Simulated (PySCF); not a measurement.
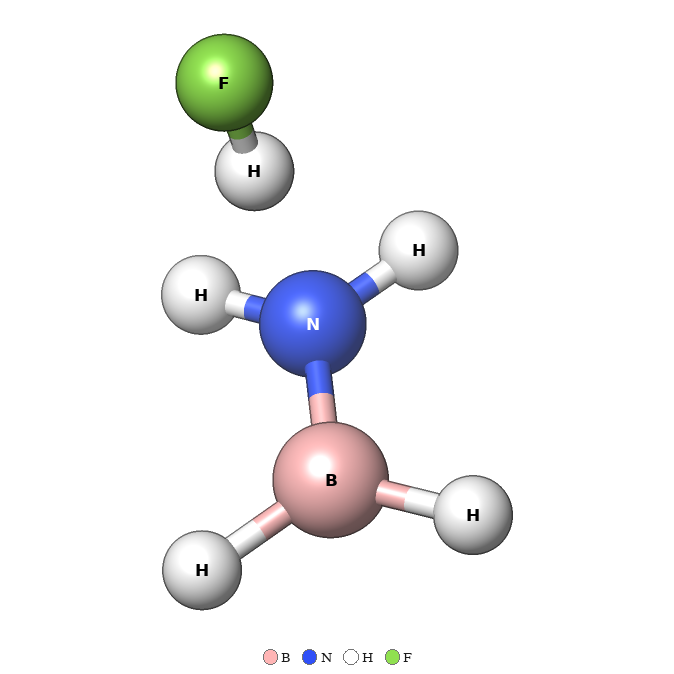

Computed geometry: PBE0-D4/def2-TZVP optimisation. No frequency run is at hand to confirm it as a minimum. Properties computed with RKS PBE0-D4/def2-SVP, density fitting (PySCF 2.14.0).

What is the dispersion correction?

−5.8 kJ/mol.

A run of the PBE0-D4/def2-SVP calculation behind this (8 atoms in its input) took 3 s of wall time on 4 threads of Arm Neoverse V1. The host was shared with other jobs.
